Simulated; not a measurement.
# Band structure of BAs

Two layers of BAs, a = 3.372 Å in the plane. These bands were taken from a PBE calculation by the program (a plane-wave cutoff of 420 eV and 6 × 6 × 1 k-points). Dots are the computed points. Zero is the top of the valence band.

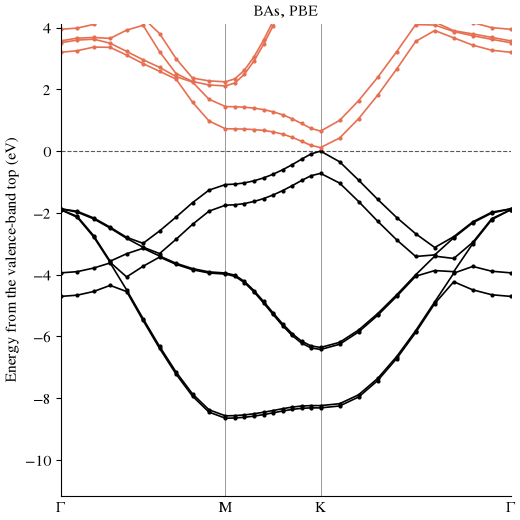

## Read from the plot

1. Where on the path is the highest filled state?
2. Where is the bottom of the conduction band?
3. Is the gap on this path direct, and how large is it?

## Answers

1. At K.
2. At K.
3. Direct, 0.12 eV.

Gaps from PBE tend to fall short of measured ones, often by a third or more. Spin–orbit coupling isn't included.

Cost of the run (SCF and bands, PBE, BAs, 4 atoms, k-mesh 6×6×1, cutoff 420 eV): 4.4 s of wall time on 4 threads of Arm Neoverse V1, shared host.
